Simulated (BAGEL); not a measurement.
# C4H8Cl2 (1,3-dichlorobutane) at HF/3-21G (density fitting with cc-pvqz-jkfit)

What is the vertical ionisation energy of C4H8Cl2 (1,3-dichlorobutane) at HF/3-21G (density fitting with cc-pvqz-jkfit)? 

The results are computed with BAGEL 1.2.2.

1 further run of the same task is left out (set aside as unsound or not needed). Runs told in other sessions of the task aren't counted.

## 1. The system as given

C4H8Cl2: 14 atoms, total charge 0, spin state singlet. As SMILES, `CC(Cl)CCCl`. The shape is that of a PBE0-D4/def2-TZVP optimisation. This is one conformer, not always the lowest.

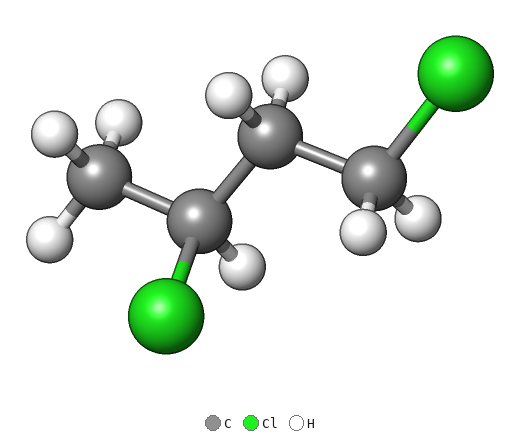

Viewed from a chosen angle; carbon grey, chlorine green, hydrogen white.

## 2. The energy at HF/3-21G (density fitting with cc-pvqz-jkfit)

hf.json reads:

```json
{ "bagel" : [

{
  "title" : "molecule",
  "basis" : "3-21g",
  "df_basis" : "cc-pvqz-jkfit",
  "angstrom" : true,
  "geometry" : [
    { "atom" : "C", "xyz" : [   -1.529330,   -1.176860,    0.422130 ] },
    { "atom" : "C", "xyz" : [   -0.137120,   -0.785670,   -0.013280 ] },
    { "atom" : "Cl", "xyz" : [    1.066730,   -1.602670,    1.052790 ] },
    { "atom" : "C", "xyz" : [    0.080710,    0.714560,    0.011370 ] },
    { "atom" : "C", "xyz" : [    1.434540,    1.132060,   -0.512970 ] },
    { "atom" : "Cl", "xyz" : [    1.584970,    2.908190,   -0.536870 ] },
    { "atom" : "H", "xyz" : [   -1.655030,   -2.259560,    0.404890 ] },
    { "atom" : "H", "xyz" : [   -1.730270,   -0.821420,    1.434630 ] },
    { "atom" : "H", "xyz" : [   -2.264510,   -0.730790,   -0.253530 ] },
    { "atom" : "H", "xyz" : [    0.072710,   -1.179830,   -1.010180 ] },
    { "atom" : "H", "xyz" : [   -0.699670,    1.173080,   -0.605180 ] },
    { "atom" : "H", "xyz" : [   -0.054160,    1.086840,    1.030550 ] },
    { "atom" : "H", "xyz" : [    2.240040,    0.752320,    0.112230 ] },
    { "atom" : "H", "xyz" : [    1.590410,    0.789740,   -1.536590 ] }
  ]
},
{ "title" : "hf" },
{ "title" : "print", "file" : "orbitals.molden", "orbitals" : true }

]}
```

On the command line:

```bash
$ BAGEL_NUM_THREADS=1 BAGEL hf.json > hf.out
```

The program printed:

```text
* using 1 threads per process

  ===============================================================
  ===============================================================

  *** Geometry ***

  { "atom" : "C", "xyz" : [     -2.890015,     -2.223943,      0.797710 ] },
  { "atom" : "C", "xyz" : [     -0.259119,     -1.484701,     -0.025096 ] },
  { "atom" : "Cl", "xyz" : [      2.015828,     -3.028607,      1.989485 ] },
  { "atom" : "C", "xyz" : [      0.152520,      1.350323,      0.021486 ] },
  { "atom" : "C", "xyz" : [      2.710888,      2.139283,     -0.969373 ] },
  { "atom" : "Cl", "xyz" : [      2.995159,      5.495683,     -1.014537 ] },
  { "atom" : "H", "xyz" : [     -3.127553,     -4.269950,      0.765131 ] },
  { "atom" : "H", "xyz" : [     -3.269736,     -1.552259,      2.711058 ] },
  { "atom" : "H", "xyz" : [     -4.279304,     -1.380993,     -0.479102 ] },
  { "atom" : "H", "xyz" : [      0.137402,     -2.229556,     -1.908964 ] },
  { "atom" : "H", "xyz" : [     -1.322185,      2.216800,     -1.143624 ] },
  { "atom" : "H", "xyz" : [     -0.102348,      2.053830,      1.947457 ] },
  { "atom" : "H", "xyz" : [      4.233062,      1.421679,      0.212084 ] },
  { "atom" : "H", "xyz" : [      3.005439,      1.492392,     -2.903734 ] },

  Number of auxiliary basis functions:     1128

  Since a DF basis is specified, we compute 2- and 3-index integrals:
    o Being stored without compression. Storage requirement is 0.055 GB

  Number of basis functions:       78
  Number of electrons      :       66

    * METHOD: MOLECULE                             1.83

  *** RHF ***

  === Nuclear Repulsion ===
   352.0191805828

      * DIIS with orbital gradients will be used.

  === RHF iteration (3-21g) ===
      0      -1069.77907240          0.01125111           0.42
      1      -1069.85930717          0.00348918           0.41
      2      -1069.86615542          0.00110598           0.41
      3      -1069.86703429          0.00018616           0.42
      4      -1069.86705867          0.00004354           0.42
      5      -1069.86706121          0.00000894           0.40
      6      -1069.86706135          0.00000353           0.42
      7      -1069.86706137          0.00000102           0.40
      8      -1069.86706137          0.00000022           0.41
      9      -1069.86706137          0.00000008           0.39
     10      -1069.86706137          0.00000002           0.41
     11      -1069.86706137          0.00000001           0.38
    * SCF iteration converged.

    * Permanent dipole moment:
           (    0.913634,     0.511375,     0.506071) a.u.

    * METHOD: HF                                   5.55

    * METHOD: PRINT                                0.02

  ===============================================================
```

Wall time 7.8 s (1 thread of Arm Neoverse V1, shared host); peak memory 0.26 GiB.

## 3. The doublet cation, same level

input.json reads:

```json
{ "bagel": [

{
  "title": "molecule",
  "basis": "3-21g",
  "df_basis": "cc-pvqz-jkfit",
  "angstrom": true,
  "geometry": [
    { "atom": "C", "xyz": [   -1.529330,   -1.176860,    0.422130 ] },
    { "atom": "C", "xyz": [   -0.137120,   -0.785670,   -0.013280 ] },
    { "atom": "Cl", "xyz": [    1.066730,   -1.602670,    1.052790 ] },
    { "atom": "C", "xyz": [    0.080710,    0.714560,    0.011370 ] },
    { "atom": "C", "xyz": [    1.434540,    1.132060,   -0.512970 ] },
    { "atom": "Cl", "xyz": [    1.584970,    2.908190,   -0.536870 ] },
    { "atom": "H", "xyz": [   -1.655030,   -2.259560,    0.404890 ] },
    { "atom": "H", "xyz": [   -1.730270,   -0.821420,    1.434630 ] },
    { "atom": "H", "xyz": [   -2.264510,   -0.730790,   -0.253530 ] },
    { "atom": "H", "xyz": [    0.072710,   -1.179830,   -1.010180 ] },
    { "atom": "H", "xyz": [   -0.699670,    1.173080,   -0.605180 ] },
    { "atom": "H", "xyz": [   -0.054160,    1.086840,    1.030550 ] },
    { "atom": "H", "xyz": [    2.240040,    0.752320,    0.112230 ] },
    { "atom": "H", "xyz": [    1.590410,    0.789740,   -1.536590 ] }
  ]
},
{
  "title": "uhf",
  "charge": 1,
  "nopen": 1
},
{
  "title": "print",
  "file": "orbitals.molden",
  "orbitals": true
}

]}
```

On the command line:

```bash
$ BAGEL_NUM_THREADS=1 BAGEL input.json > input.out
```

The program printed:

```text
* using 1 threads per process

  ===============================================================
  ===============================================================

  *** Geometry ***

  { "atom" : "C", "xyz" : [     -2.890015,     -2.223943,      0.797710 ] },
  { "atom" : "C", "xyz" : [     -0.259119,     -1.484701,     -0.025096 ] },
  { "atom" : "Cl", "xyz" : [      2.015828,     -3.028607,      1.989485 ] },
  { "atom" : "C", "xyz" : [      0.152520,      1.350323,      0.021486 ] },
  { "atom" : "C", "xyz" : [      2.710888,      2.139283,     -0.969373 ] },
  { "atom" : "Cl", "xyz" : [      2.995159,      5.495683,     -1.014537 ] },
  { "atom" : "H", "xyz" : [     -3.127553,     -4.269950,      0.765131 ] },
  { "atom" : "H", "xyz" : [     -3.269736,     -1.552259,      2.711058 ] },
  { "atom" : "H", "xyz" : [     -4.279304,     -1.380993,     -0.479102 ] },
  { "atom" : "H", "xyz" : [      0.137402,     -2.229556,     -1.908964 ] },
  { "atom" : "H", "xyz" : [     -1.322185,      2.216800,     -1.143624 ] },
  { "atom" : "H", "xyz" : [     -0.102348,      2.053830,      1.947457 ] },
  { "atom" : "H", "xyz" : [      4.233062,      1.421679,      0.212084 ] },
  { "atom" : "H", "xyz" : [      3.005439,      1.492392,     -2.903734 ] },

  Number of auxiliary basis functions:     1128

  Since a DF basis is specified, we compute 2- and 3-index integrals:
    o Being stored without compression. Storage requirement is 0.055 GB

  Number of basis functions:       78
  Number of electrons      :       66

    * METHOD: MOLECULE                             1.92

  *** Open-shell HF ***

  === Nuclear Repulsion ===
   352.0191805828

      * DIIS with orbital gradients will be used.

  === UHF iteration (3-21g) ===
      0      -1069.33412789          0.02350596           0.78
      1      -1069.43327407          0.01151895           0.81
      2      -1069.45239930          0.00571010           0.81
      3      -1069.46183793          0.00236967           0.81
      4      -1069.46813383          0.00190560           0.80
      5      -1069.47585577          0.00175194           0.79
      6      -1069.48388695          0.00081953           0.78
      7      -1069.48446395          0.00038546           0.75
      8      -1069.48471303          0.00018850           0.78
      9      -1069.48473655          0.00017415           0.78
[... 22 lines of this table left out ...]
     32      -1069.48479282          0.00000006           0.79
     33      -1069.48479282          0.00000002           0.76
     34      -1069.48479282          0.00000001           0.77
     35      -1069.48479282          0.00000001           0.77
    * SCF iteration converged.

    * S^2 (UHF) is 0.7539

    * Permanent dipole moment:
           (   -0.448247,    -2.812096,     1.467800) a.u.

    * METHOD: UHF                                 29.12

    * METHOD: PRINT                                0.01

  ===============================================================
```

Wall time 31 s (1 thread of Arm Neoverse V1, shared host); peak memory 0.26 GiB.

## 4. Summary of results

At HF/3-21G (density fitting with cc-pvqz-jkfit):

| quantity | value |
| --- | --- |
| singlet C4H8Cl2: total energy | -1069.86706 Eh |
| singlet C4H8Cl2: dipole moment | 2.96 D |
| singlet C4H8Cl2: HOMO energy | -11.66 eV |
| singlet C4H8Cl2: LUMO energy | 5.22 eV |
| singlet C4H8Cl2: HOMO–LUMO gap | 16.88 eV |
| doublet cation: total energy | -1069.48479 Eh |
| doublet cation: ⟨S²⟩ | 0.754 |
| vertical ionisation energy (to the doublet cation) | 10.402 eV |

The vertical ionisation energy comes to 10.40 eV (1004 kJ/mol). −ε(HOMO) before ionisation, 11.66 eV, is 1.25 eV above this ionisation energy.
